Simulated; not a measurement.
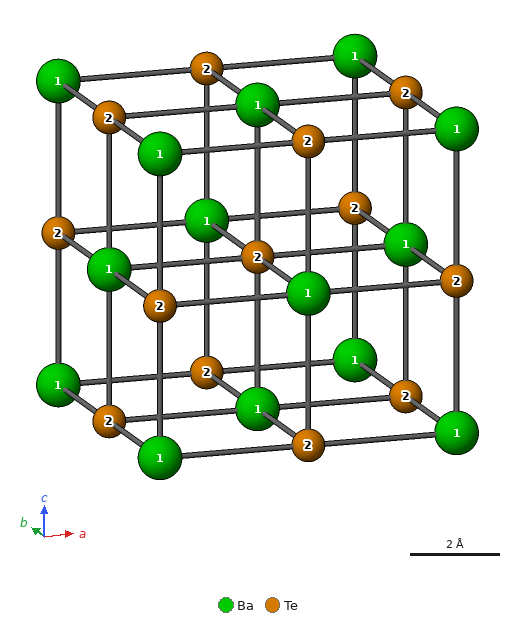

**Figure 1.** The input geometry (ball-and-stick view of the cell 4 times as large as that of the calculation, set on its symmetry axes, seen slightly off an axis; atoms are numbered from 1 in the order of the input). An atom can appear more than once, as a periodic image. Near neighbours in the periodic cell (some may lie outside the picture): Ba has 6 Te at 3.53 Å; Te has 6 Ba at 3.53 Å.

Single-point calculation, with input and output: BaTe

The run: single-point calculation of BaTe (Fm-3m, 2 atoms in the cell). Method and program: DFT, PBEsol, plane waves, PAW, no spin polarisation.

The structure was built on a prototype by a generator. The geometry comes from this level: r2SCAN. Figures and captions count atoms from 1; the log counts them from 0 in places.

The input:
```yaml
crystal:
  lattice:
    - [0.0, 3.5323868345, 3.5323868345]
    - [3.5323868345, 0.0, 3.5323868345]
    - [3.5323868345, 3.5323868345, 0.0]
  atoms:
    - { symbol: Ba, position: [0.0, 0.0, 0.0] }
    - { symbol: Te, position: [0.5, 0.5, 0.5] }
kpoints:
  mp_grid: { grid: [4, 4, 4] }
hamiltonian:
  xc: pbesol
scf:
  occupations: { method: fixed }
  n_extra_bands: 4
output:
  forces: true
  stress: true
  eigenvalues: true
  write_density: true
  write_potential: true
  elf: true
  volumetric_format: npy
```

Run as:
```bash
dft run input.yaml --threads 4 --pin off --max-ram 3686MiB --backend cpu --events-out ev --progress --plain --runs-dir out
```

Output:
```
scf.n_extra_bands = 4 over 13 filled bands (N_el = 26.0): the run solves 17 bands
Engine: dft, aarch64-unknown-linux-gnu
Pseudopotentials: kind: paw
Pseudopotential: Ba, paw, valence charge 10, recommended cutoff 420 eV (normal), Ba.paw
Pseudopotential: Te, paw, valence charge 16, recommended cutoff 420 eV (normal), Te.paw
Functional definition: PBEsol
  exchange = pbesol_x
  correlation = pbesol_c
Crystal: 2 atoms, lattice volume = 88.153 Å³
Basis set: ecut = 420 eV, 1759 PW (Γ), exchange–correlation on 72×72×72 points (8 copies of the dense FFT grid, shifted against one another)
Bands: 17, of which v1, the nominal top of the filled ones, is band 13 counted from 1 (12 counted from 0)
Symmetry: 48 space group operations
Space group: Fm-3m (ITA 225), of the structure as read, at distance tolerance 4.5e-5 Å
k-points: 8 of 64
Non-local potential: Ba, projectors of the file, l = 0: 3, l = 1: 2, l = 2: 2, l = 3: 2
Non-local potential: Te, projectors of the file, l = 0: 2, l = 1: 2, l = 2: 2, l = 3: 2
PAW form: soft (Blöchl's): semilocal exchange-correlation on the pseudo side does not see the compensation charge
PAW frozen core: Ba, regenerated for the run's functional, and the local potential with it (the file was generated under x = pbe(κ = 0.804, μ = 0.2195149727645171), c = pbe(β = 0.06672455060314922))
PAW frozen core: Te, regenerated for the run's functional, and the local potential with it (the file was generated under x = pbe(κ = 0.804, μ = 0.2195149727645171), c = pbe(β = 0.06672455060314922))
PAW one-centre angular grid: Ba, 194 points (default); XC on 64 Gauss nodes
PAW one-centre angular grid: Te, 590 points (default); XC on 64 Gauss nodes
Initial density: superposition of atomic densities (neutral atoms: chi_scale 0, normalization atom), corrected by the library's trained network
Initial wavefunctions: pseudopotential atomic-orbital guess
Functional: x = pbesol(κ = 0.804, μ = 0.12345679012345678), c = pbesol(β = 0.046)
SCF iter   1: F=—  HF=-12767.680483 eV  |F-HF|=—  |Δ(HF+E_count)|=         —  Δρ=1.89e-3  dr2=6.11e-3  ethr=1.77e-3  ⟨swp⟩=5.9  Hψ=665  notcnv=0  defer=10
preconditioner: auto → none  [insulator: Δε(μ)=1.516 eV  Ē_g=11.116 eV  n_scr=14 (ndim 8)  ℏωp=14.8 eV  f_vac=0.013  ε∞_Penn≈2.8]
SCF iter   2: F=—  HF=-12767.678279 eV  |F-HF|=—  |Δ(HF+E_count)|=   2.20e-3  Δρ=7.19e-4  dr2=3.08e-4  ethr=2.35e-5  ⟨swp⟩=3.6  Hψ=325  notcnv=0  defer=13
SCF iter   3: F=—  HF=-12767.678322 eV  |F-HF|=—  |Δ(HF+E_count)|=   4.33e-5  Δρ=3.62e-4  dr2=7.40e-5  ethr=1.19e-6  ⟨swp⟩=2.0  Hψ=182  notcnv=0  defer=13
SCF iter   4: F=—  HF=-12767.678356 eV  |F-HF|=—  |Δ(HF+E_count)|=   3.34e-5  Δρ=1.12e-4  dr2=6.41e-6  ethr=2.85e-7  ⟨swp⟩=1.2  Hψ=150  notcnv=0  defer=6
SCF iter   5: F=—  HF=-12767.678358 eV  |F-HF|=—  |Δ(HF+E_count)|=   2.61e-6  Δρ=1.84e-5  dr2=1.75e-7  ethr=2.47e-8  ⟨swp⟩=2.0  Hψ=164  notcnv=0  defer=6
SCF iter   6: F=-12767.678359 eV  HF=-12767.678359 eV  |F-HF|=4.04e-10  |Δ(HF+E_count)|=   8.49e-8  Δρ=1.28e-6  dr2=2.35e-9  ethr=3.85e-10  ⟨swp⟩=13.0  Hψ=1287  notcnv=0
SCF 1 converged in 6 iterations: F = -12767.678359 eV  dr2 = 2.35e-9
  greatest PAW one-centre occupation: 0.998 electrons in one spin orbital (limit 2), on the Te atom at site 1 (counted from 0), in its partial waves of l = 2
```

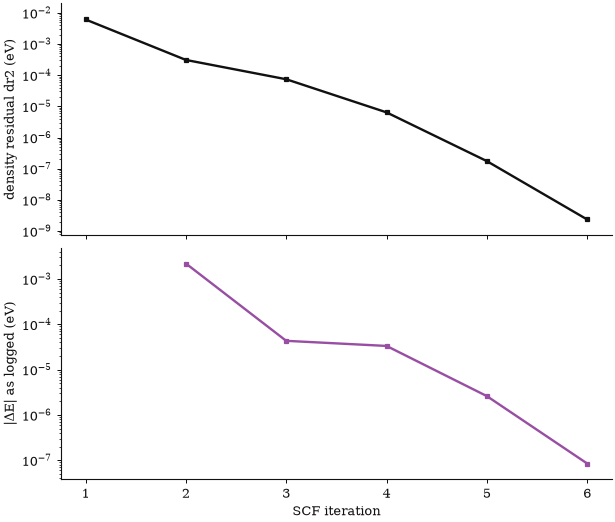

**Figure 2.** Convergence of the self-consistent field: density residual dr2 and size of the energy change against the SCF iteration. The residual falls at every step.

```
SCF converged after 6 iterations
Free energy (F): -12767.678359 eV
Harris-Foulkes:  -12767.678359 eV  (|F-HF|=4.04e-10)
Internal energy: -12767.678359 eV  (E = F + TS)
E sigma→0 (E₀):  -12767.678359 eV
Fermi energy:    5.990147 eV
--- Per-component energies (eV) ---
  E_band       = -343.886984
  E_kinetic    = 349.138997
  E_local      = -1880.793421  (includes V_loc(G=0)·N_el)
  E_nonlocal   = -249.284980
  E_hartree    = 1047.745600
  E_xc         = -290.440950
  E_vxc        = -240.056499  (∫ρ·V_xc dr)
  E_paw        = -9725.777196  (= ΣΔE_a)
  E_vpaw       = -418.383135  (= ΣTr[D̂ρ^β])
  E_aug_tail   = -0.000185  (compensation charges beyond the density's cutoff)
  E_ewald      = -2018.792471
  E_core_change = 0.526248  (= ΣΔE_core)
  E_smearing   = -0.000000  (= −TS)
  E_closure    = -0.000000  (closes the sum)
  Σ components = -12767.678359   (vs F -12767.678359, Δ=0.00e0)
--- Forces (eV/Å), atoms counted from 1 ---
  atom   1  Ba    -0.00000000     0.00000000    -0.00000000
  atom   2  Te     0.00000000     0.00000000     0.00000000
  max |Σ_I F_I| component: 2.29e-29 eV/Å
--- Stress (GPa, compression-positive) ---
       -1.458993       0.000000       0.000000
        0.000000      -1.458993       0.000000
       -0.000000      -0.000000      -1.458993
  P = ⅓ Tr σ = -1.4590 GPa (-14.590 kbar)
--- Band table (eV; the first three rows and the last of 8) ---
  k-point 0: bands = ["-28.8565", "-28.8565", "-28.8480", "-28.8480", "-28.8480", "-20.9759", "-6.1047", "-6.1047", "-6.1047", "-3.4820", "5.9901", "5.9901", "5.9901", "8.7003", "8.9476", "8.9476", "8.9476"]
  k-point 1: bands = ["-28.8565", "-28.8565", "-28.8480", "-28.8479", "-28.8479", "-20.9701", "-6.3130", "-6.1100", "-6.1100", "-3.1371", "4.6762", "5.3848", "5.3848", "9.0476", "9.6240", "9.6240", "10.6238"]
  k-point 2: bands = ["-28.8565", "-28.8565", "-28.8479", "-28.8479", "-28.8479", "-20.9643", "-6.4881", "-6.1152", "-6.1152", "-2.8104", "3.8472", "4.9625", "4.9625", "9.9833", "10.6963", "10.8599", "10.8599"]
  k-point 7: bands = ["-28.8566", "-28.8564", "-28.8479", "-28.8479", "-28.8478", "-20.9601", "-6.2416", "-6.2392", "-6.2392", "-3.1003", "4.7902", "5.0949", "5.0949", "9.4446", "9.4446", "10.7381", "11.0388"]
```

File rho_z.tsv:
```
# z_ang	rho[e/angstrom^3]
# format = dft-planar-average/11
# lattice	0.000000000	3.532386835	3.532386835
# lattice	3.532386835	0.000000000	3.532386835
# lattice	3.532386835	3.532386835	0.000000000
# sites	2
# site	56	0.000000000	0.000000000	0.000000000
# site	52	3.532386835	3.532386835	3.532386835
0.000000	2.430553e-1
0.138765	2.434057e-1
0.277531	2.437536e-1
0.416296	2.421730e-1
0.555061	2.359053e-1
0.693826	2.229100e-1
0.832592	2.040535e-1
0.971357	1.832239e-1
1.110122	1.657931e-1
1.248887	1.562665e-1
1.387653	1.564229e-1
1.526418	1.687027e-1
1.665183	2.015452e-1
1.803948	2.658371e-1
1.942714	3.640963e-1
2.081479	4.841838e-1
2.220244	6.016810e-1
2.359009	6.877873e-1
2.497775	7.194231e-1
2.636540	6.877873e-1
2.775305	6.016810e-1
2.914070	4.841838e-1
3.052836	3.640963e-1
3.191601	2.658371e-1
3.330366	2.015452e-1
3.469132	1.687027e-1
3.607897	1.564229e-1
3.746662	1.562665e-1
3.885427	1.657931e-1
4.024193	1.832239e-1
4.162958	2.040535e-1
4.301723	2.229100e-1
4.440488	2.359053e-1
4.579254	2.421730e-1
4.718019	2.437536e-1
4.856784	2.434057e-1
```

File v_z.tsv:
```
# z_ang	v_es[eV]	v_tot[eV]
# format = dft-planar-average/11
# xc	pbesol
# density_cutoff_ev	1680
# datasets	Ba=:simpson_from_first_knot:soft:shift=-1146388	Te=:simpson_from_first_knot:soft:shift=-1325009
# lattice	0.000000000	3.532386835	3.532386835
# lattice	3.532386835	0.000000000	3.532386835
# lattice	3.532386835	3.532386835	0.000000000
# sites	2
# site	56	0.000000000	0.000000000	0.000000000
# site	52	3.532386835	3.532386835	3.532386835
0.000000	1.478888e0	-7.283196e0
0.138765	1.571841e0	-7.172014e0
0.277531	1.846209e0	-6.844238e0
0.416296	2.287558e0	-6.319077e0
0.555061	2.873455e0	-5.627263e0
0.693826	3.570872e0	-4.811816e0
0.832592	4.332906e0	-3.931615e0
0.971357	5.090397e0	-3.069937e0
1.110122	5.733850e0	-2.348281e0
1.248887	6.097967e0	-1.939274e0
1.387653	6.139420e0	-1.892356e0
1.526418	6.028076e0	-2.046611e0
1.665183	6.004947e0	-2.169533e0
1.803948	6.227102e0	-2.098213e0
1.942714	6.713947e0	-1.785606e0
2.081479	7.383901e0	-1.279972e0
2.220244	8.079282e0	-7.175840e-1
2.359009	8.607405e0	-2.778237e-1
2.497775	8.804709e0	-1.119370e-1
2.636540	8.607405e0	-2.778237e-1
2.775305	8.079282e0	-7.175840e-1
2.914070	7.383901e0	-1.279972e0
3.052836	6.713947e0	-1.785606e0
3.191601	6.227102e0	-2.098213e0
3.330366	6.004947e0	-2.169533e0
3.469132	6.028076e0	-2.046611e0
3.607897	6.139420e0	-1.892356e0
3.746662	6.097967e0	-1.939274e0
3.885427	5.733850e0	-2.348281e0
4.024193	5.090397e0	-3.069937e0
4.162958	4.332906e0	-3.931615e0
4.301723	3.570872e0	-4.811816e0
4.440488	2.873455e0	-5.627263e0
4.579254	2.287558e0	-6.319077e0
4.718019	1.846209e0	-6.844238e0
4.856784	1.571841e0	-7.172014e0
```

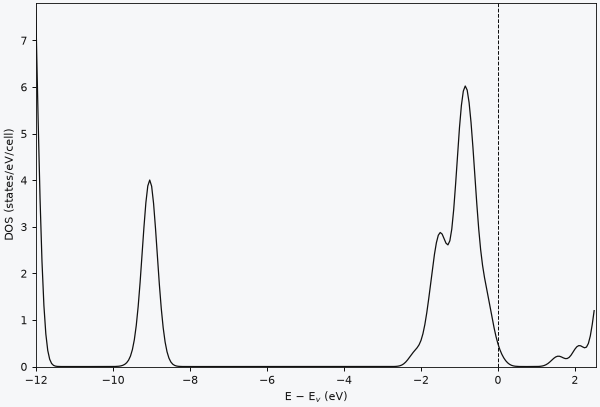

**Figure 3.** Density of states (the curve is built from the levels of the k mesh with Gaussians 0.4 eV wide, which also blur the band edges), with energies from the valence-band top. There is a gap of 1.56 eV on the k-point mesh. Small ripples come from the finite k-point mesh.

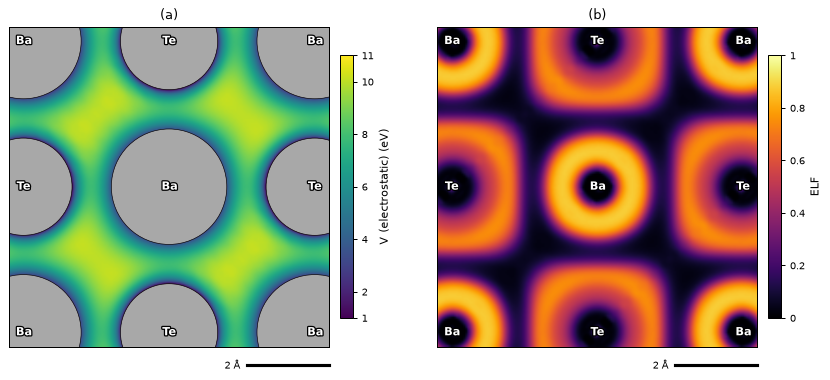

**Figure 4.** (a) electrostatic potential (local pseudopotential plus Hartree) felt by an electron; (b) ELF on the (001) plane of the conventional cell. Grey discs, where drawn, cover atomic cores. The section cuts through Ba and Te sites. Ba–Te (3.53 Å): the ELF peaks at about 0.70 in the valence shell of Te, 1.3 Å from its nucleus, and drops to about 0.15 between the two atoms, as expected for ionic bonding with no shared pair. The strong features right at Ba lie inside the PAW spheres (semicore, d or f shells) and say nothing about bonding. Outside the cores the potential energy rises away from the atoms and is highest about 2.1 Å from the nearest atoms; outside the discs it spans about 8 eV, and its zero is arbitrary. Core electrons are frozen (PAW), so the fields are smoothed inside the atomic spheres.

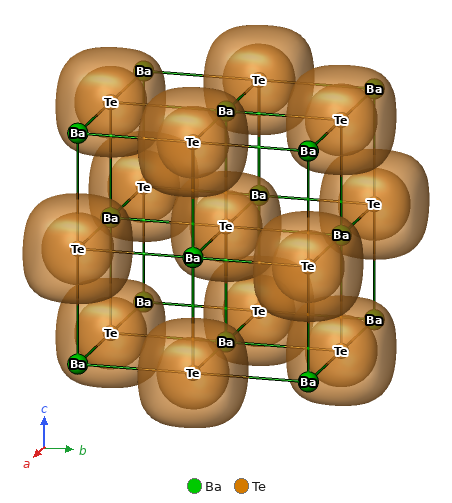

**Figure 5.** Isosurface of the ELF at 0.6 (orange), seen slightly off an axis. Only the valence region is drawn (cores and ρ < 0.01 e/Å³ removed). Sticks mark near contacts. The outline is the cell set on symmetry axes. Profiles from the grid: Ba–Te (3.53 Å): the ELF peaks at about 0.70 in the valence shell of Te, 1.3 Å from its nucleus, and drops to about 0.15 between the two atoms, which marks a closed-shell, largely ionic contact.

Results in brief:

```tsv
quantity	value
outcome	converged
space group (tolerance 0.01 Å)	Fm-3m (225)
electrons treated	26
free energy	−12767.6784 eV
Fermi energy	5.990 eV
gap on the k-point mesh	1.56 eV
pressure	−1.46 GPa
largest force (length of the vector)	under 0.001 eV/Å
hardware	4 threads of Arm Neoverse V1, 112 GiB of memory available, shared host
wall time	0.68 s (CPU time 1.9 s)
peak memory	0.35 GiB
```

Remarks:

Spin-orbit coupling is left out, which matters for Te.
